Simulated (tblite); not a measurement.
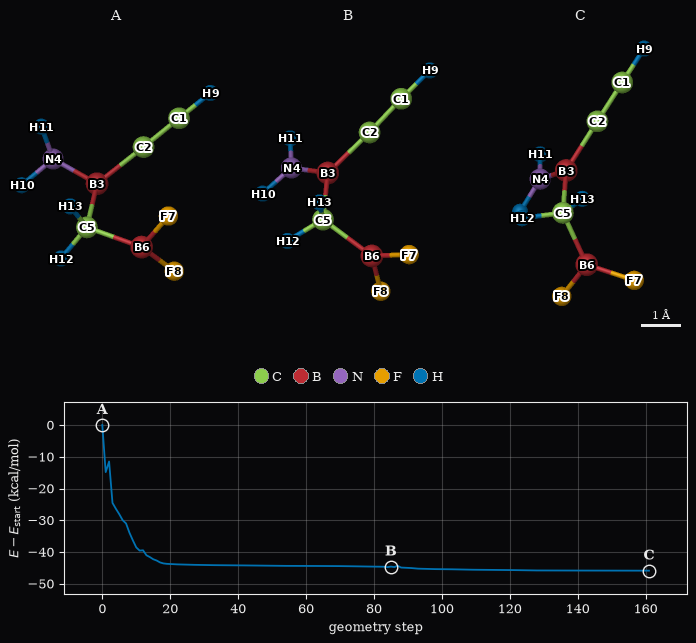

Frames of a relaxation of C$_{3}$H$_{5}$B$_{2}$F$_{2}$N, marked on the history of the run. A ball-and-stick model, seen at a tilt.

These are results of GFN2-xTB geometry optimisation, gas phase in tblite, not measurements. 

**What happens along the run?**

Over 161 geometry steps the energy falls by 45.9 kcal/mol. The atom that moves furthest after the best rigid fit is F8 (2.11 Å). By element the largest moves are F 2.11 Å, H 1.74 Å, C 1.10 Å, B 0.83 Å, N 0.79 Å. Near-neighbour distances that change, for instance: B6–F7 1.464 → 1.322 Å, B3–N4 1.511 → 1.383 Å, B6–F8 1.448 → 1.329 Å, N4–H10 1.063 → 1.006 Å. Bond angles that change, for instance: B3–N4–H11 106.4° → 123.7°, B3–N4–H10 110.5° → 122.9°, C5–B6–F8 115.7° → 122.6°. Cost: 0.89 s on 1 thread of Arm Neoverse V1, with other jobs on the host. From step 0 to 85: H11 moves most (1.26 Å), energy −44.6 kcal/mol. From step 85 to 161: F8 moves most (1.26 Å), energy −1.28 kcal/mol.
